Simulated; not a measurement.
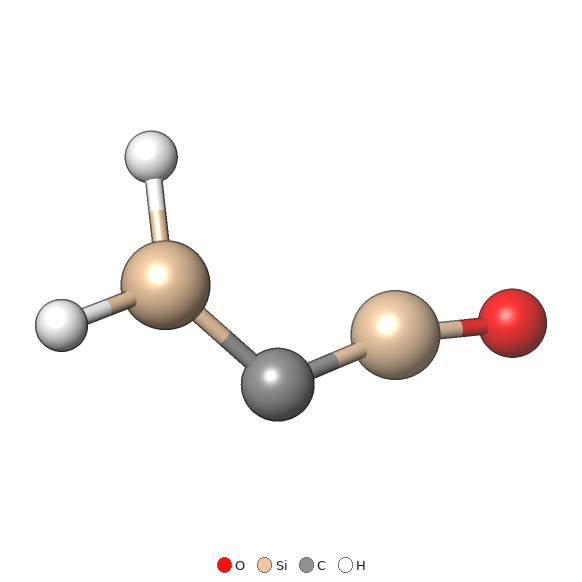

The picture shows a molecular structure as a ball-and-stick model. Every bond is drawn as one stick, whatever its order.

The geometry was computed by an optimisation with PBE-D4/def2-SVP. No frequency run is at hand to confirm it as a minimum.

Identify the structure.

It has 6 atoms: 1 carbon, 2 hydrogen, 1 oxygen and 2 silicon (CH₂OSi₂). The point group is Cs. All atoms lie on one plane. Coordination, clear cases only: 1 C bent; 1 Si trigonal planar.

Time and hardware: the run behind this (6 atoms in its input) took 10 s of wall time on 2 threads of Arm Neoverse V2. The host was shared, and the program was a development build.
